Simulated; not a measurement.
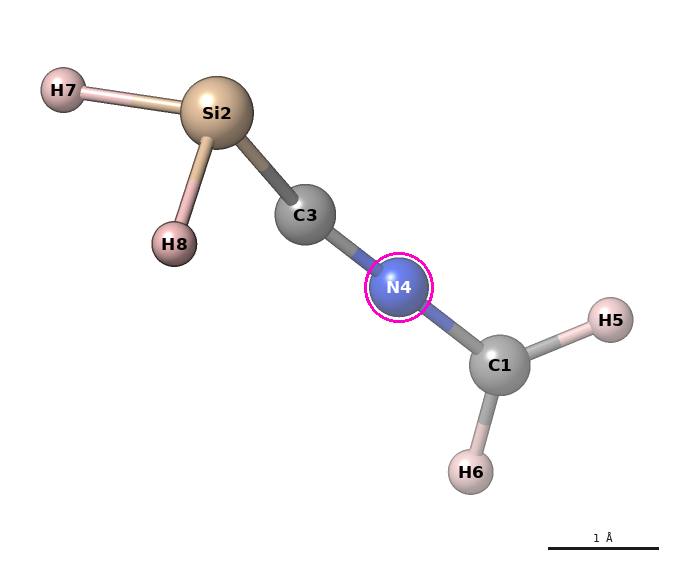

Orthographic view. Depth is shown by fading: the farther an atom, the more it takes the colour of the background. State: charge −1, singlet. Computed geometry: PBE-D4/def2-SVPD optimisation. No frequency run is at hand to confirm it as a minimum.

Name the neighbours of the circled atom.

Answer. The circled atom is N4; it is bonded to C1, C3.

Which atom is nearest the viewer?

Answer. H8, 2.3 Å in front of the mean position.

Of Si2 and C3, which is nearer the viewer?

Answer. Si2; the bond to C3 points away from the viewer, so it looks shorter than its 1.86 Å.

What is the shortest path along bonds from the circled atom to H7?

Answer. N4–C3–Si2–H7, 3 bonds; through space the two are 3.79 Å apart.

Run time: a run of the calculation behind this (8 atoms in its input) needed 33 s on 2 threads of Arm Neoverse V2. The host was shared with other jobs. The program was a development build.
